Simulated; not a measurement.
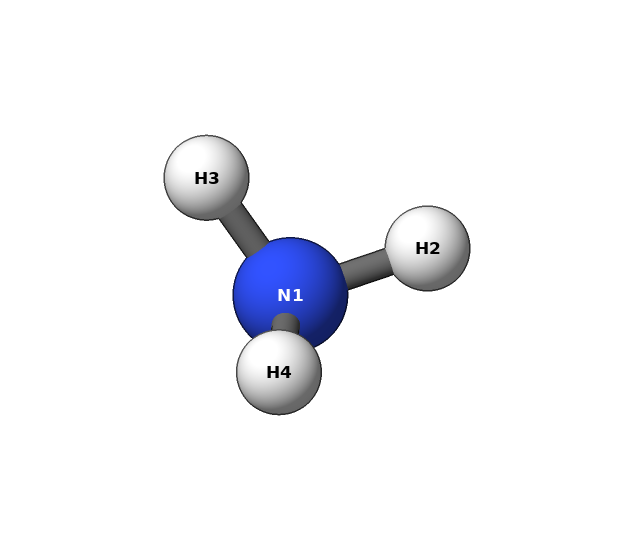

The questions are on Mulliken charges. Computed geometry: PBE0-D4/def2-TZVP optimisation. No frequency run is at hand to confirm it as a minimum. Properties computed with RKS PBE0-D4/def2-TZVP.

Give the Mulliken charges atom by atom.

```csv
atom,value (e)
N1,−0.70
H2,0.23
H3,0.23
H4,0.23
```

Mulliken values depend strongly on the basis set and can even reverse the polarity of a bond.

Time and hardware: a run of the PBE0-D4/def2-TZVP relaxation behind this (4 atoms in its input) took 0.45 s (wall time) on 4 threads of AMD EPYC 9R45. The host was shared, so the time is rough. The program was a development build.
